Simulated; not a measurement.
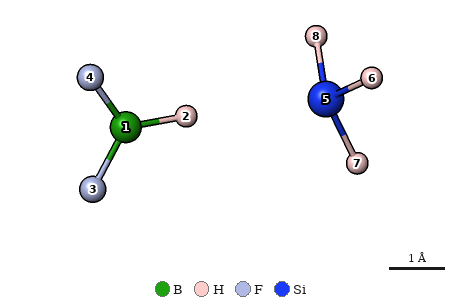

BSiH$_{4}$F$_{2}$ (multiplicity 2), before the relaxation. Style: ball-and-stick. Shown at a tilt.

The run was meant to prepare an end point of a later path (reaction) calculation, from a guessed geometry; whether the relaxed structure still is that end point isn't judged here.

The calculation used UHF/def2-SVP.

Input file:
```yaml
crystal:
  periodic: [false, false, false]
  atoms:
    - { symbol: B, position_ang: [-0.016078, 0.020355, -0.28462] }
    - { symbol: H, position_ang: [-0.018165, 0.062137, 0.906833] }
    - { symbol: F, position_ang: [1.101796, 0.001419, -0.955965] }
    - { symbol: F, position_ang: [-1.131238, -0.004127, -0.959813] }
    - { symbol: Si, position_ang: [0.045504, -0.049273, 3.579868] }
    - { symbol: H, position_ang: [-0.760935, -1.196547, 4.065917] }
    - { symbol: H, position_ang: [1.412995, -0.07271, 4.153678] }
    - { symbol: H, position_ang: [-0.63388, 1.238746, 3.876301] }
magnetization:
  spin_polarized: true
  initial_magnetization: 1
basis:
  gaussian: { orbitals: def2-SVP }
hamiltonian:
  xc: hf
relax:
  f_tol: 0.03
  max_steps: 50
```

Run as
```bash
dft run input.yaml --threads 2 --pin off --max-ram 3072MiB --backend cpu --events-out ev --progress --plain --runs-dir out
```

> Where does the relaxation end?

The atom that moves furthest after the best rigid fit is H7 (0.99 Å). Largest moves by element: H 0.99 Å, F 0.95 Å, Si 0.95 Å, B 0.95 Å. Near-neighbour distances that change, for instance: Si5–H8 1.486 → 1.481 Å. After 9 geometry steps the energy has fallen by 4.68 kcal/mol. The largest force component goes from 0.49 to 0.011 eV/Å. The run took 9.6 s on 2 threads of Arm Neoverse V1, on a shared host, peak memory 0.18 GiB.

History of the run:

```json
{"step": "0", "E − E(0), kcal/mol": "0.00", "largest force component, eV/Å": "0.4946"}
{"step": "1", "E − E(0), kcal/mol": "-2.30", "largest force component, eV/Å": "0.5951"}
{"step": "2", "E − E(0), kcal/mol": "-3.84", "largest force component, eV/Å": "0.3094"}
{"step": "3", "E − E(0), kcal/mol": "-4.40", "largest force component, eV/Å": "0.1450"}
{"step": "4", "E − E(0), kcal/mol": "-4.52", "largest force component, eV/Å": "0.1551"}
{"step": "5", "E − E(0), kcal/mol": "-4.60", "largest force component, eV/Å": "0.1098"}
{"step": "6", "E − E(0), kcal/mol": "-4.63", "largest force component, eV/Å": "0.0900"}
{"step": "7", "E − E(0), kcal/mol": "-4.66", "largest force component, eV/Å": "0.0633"}
{"step": "8", "E − E(0), kcal/mol": "-4.67", "largest force component, eV/Å": "0.0318"}
{"step": "9", "E − E(0), kcal/mol": "-4.68", "largest force component, eV/Å": "0.0115"}
```

The structure at the end:

```xyz
8

B    -0.0310    0.0394   -1.2307
H    -0.0438    0.1111   -0.0438
F     1.0927    0.0030   -1.8899
F    -1.1404   -0.0056   -1.9133
Si    0.0680   -0.0731    4.5298
H    -0.7484   -1.2081    5.0187
H     1.4180   -0.0852    5.1387
H    -0.6151    1.2186    4.7727
```

After the run, drawn alike:

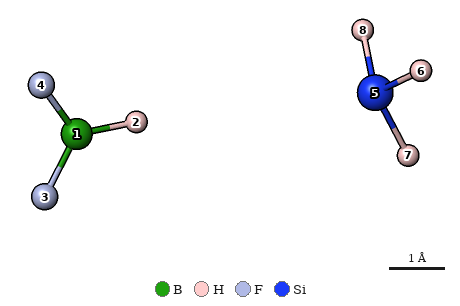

Limits of the set-up: the start holds two separate molecules, 2.7 Å apart at their closest, whose relative position is a soft coordinate and is computed without a dispersion correction; Hartree-Fock leaves out electron correlation.
